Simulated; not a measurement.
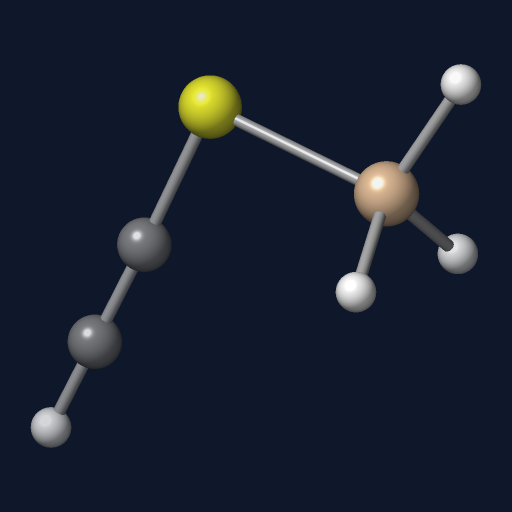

Rendered structure (ball-and-stick style). Every bond is drawn as one stick, whatever its order. Colours: carbon grey, sulfur yellow, silicon light orange, hydrogen white.

The geometry was computed by an optimisation with PBE0-D4/def2-TZVP. No frequency run is at hand to confirm it as a minimum.

> Count the atoms of each element.

C2H4SSi, 8 atoms: 2 carbon, 4 hydrogen, 1 sulfur and 1 silicon.

> What is the point group of this geometry?

Cs.

> How many bonds of each kind are drawn?

3 Si–H, 1 C–H, 1 C–S, 1 C–C, 1 S–Si. Sticks follow a distance rule.

> How many atoms are distinct by symmetry?

7: 1 C, 1 S, 1 C, 1 Si, 2 H, 1 H, 1 H.

Time and hardware: the PBE0-D4/def2-TZVP run behind this (8 atoms in its input) took 36 s on 2 threads of Arm Neoverse V1. The host was shared, and the program was a development build.
